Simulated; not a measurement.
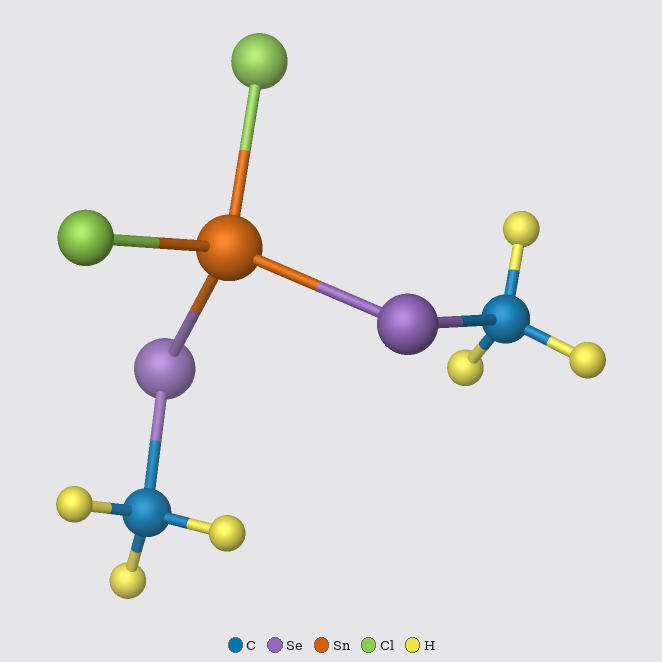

Starting geometry of the run.

Input:

```yaml
crystal:
  periodic: [false, false, false]
  atoms:
    - {symbol: C, position_ang: [0.076703, -2.486343, 0.034840]}
    - {symbol: Se, position_ang: [-0.020970, -1.379561, -1.581762]}
    - {symbol: Sn, position_ang: [-1.356636, 0.443816, -0.513754]}
    - {symbol: Cl, position_ang: [-3.417548, -0.335434, 0.221674]}
    - {symbol: Cl, position_ang: [-1.730120, 2.025609, -2.173245]}
    - {symbol: Se, position_ang: [-0.246629, 1.462599, 1.481061]}
    - {symbol: C, position_ang: [1.372765, 2.005108, 0.516037]}
    - {symbol: H, position_ang: [0.489439, -1.914795, 0.863889]}
    - {symbol: H, position_ang: [0.746524, -3.308209, -0.212867]}
    - {symbol: H, position_ang: [-0.908126, -2.874904, 0.283134]}
    - {symbol: H, position_ang: [1.139038, 2.794933, -0.193955]}
    - {symbol: H, position_ang: [2.054711, 2.381846, 1.276628]}
    - {symbol: H, position_ang: [1.821249, 1.150533, 0.013118]}
basis:
  gaussian: {orbitals: def2-SVP}
hamiltonian: {xc: {name: revPBE}}
md: {timestep: 1 fs, n_steps: 30, ensemble: nvt_nose_hoover, temperature: 500, initial_velocities: maxwell_boltzmann, seed: 567}
```

Command:

```sh
dft run in.yaml --threads 4 --pin off --events-out ev --progress --plain --max-ram 66560MiB --backend cuda --devices 0, --max-vram 37GiB
```

Output (its end):

```
mean field -163711.40340526 eV, -6016.2831075685 hartree, gradient 1.7e-5 eV, S^2 0.000000; 1 other end points of the search recorded, 0 dependent functions left out
the calculation of the forces begins
reference -163711.40346158 eV, -6016.2831096383 hartree; 71, 71 occupied and 113, 113 virtual orbitals, 2037 factors
md step    30: t =    30.00 fs  T =   292.8 K  F+E_penalty+E_count = -163711.40340526 eV  E_kin = 0.416372 eV  conserved = -163710.99520276 eV  (31 SCF iters)
Total energy: -163711.40346158 eV, -6016.2831096383 hartree
Atom 0 at    -0.087188    -2.750549     0.011700 Å, force     1.136224    -0.082075     0.234898 eV/Å
Atom 1 at     0.044910    -1.466888    -1.582479 Å, force    -0.749654     0.126310     0.796150 eV/Å
Atom 2 at    -1.344915     0.484284    -0.521030 Å, force    -0.863582    -0.581337    -0.390080 eV/Å
Atom 3 at    -3.540629    -0.411703     0.250781 Å, force     0.894471     0.362754    -0.277445 eV/Å
Atom 4 at    -1.795401     2.156318    -2.227554 Å, force     0.135099    -0.326238     0.314247 eV/Å
Atom 5 at    -0.213539     1.466668     1.516368 Å, force     0.556695     0.463637    -0.179038 eV/Å
Atom 6 at     1.372043     2.252212     0.488159 Å, force    -1.095789     0.192334    -1.312377 eV/Å
Atom 7 at     0.765743    -2.493435     0.723354 Å, force    -0.786731    -0.127865    -0.562092 eV/Å
Atom 8 at     0.243663    -3.660485    -0.571421 Å, force    -0.579121     0.170799     0.767727 eV/Å
Atom 9 at    -1.046567    -2.875226     0.626107 Å, force     0.700001     0.242204    -1.180128 eV/Å
Atom 10 at     1.035616     2.984248    -0.322283 Å, force    -0.055522    -0.698118     0.738860 eV/Å
Atom 11 at     1.842942     2.877826     1.253654 Å, force     0.699744    -0.228209     0.226331 eV/Å
Atom 12 at     1.953285     1.442615    -0.038263 Å, force     0.008164     0.485805     0.822949 eV/Å
Dipole moment:     0.803019    -0.176131     0.267663 e Å
```

The calculation finished and met its thresholds.

Cost: the run behind this (13 atoms in its input) took 34 s of wall time on one NVIDIA H100 GPU, with 4 threads of AMD EPYC 7R13. The host and GPU were shared, so the time is rough. The program was a development build.
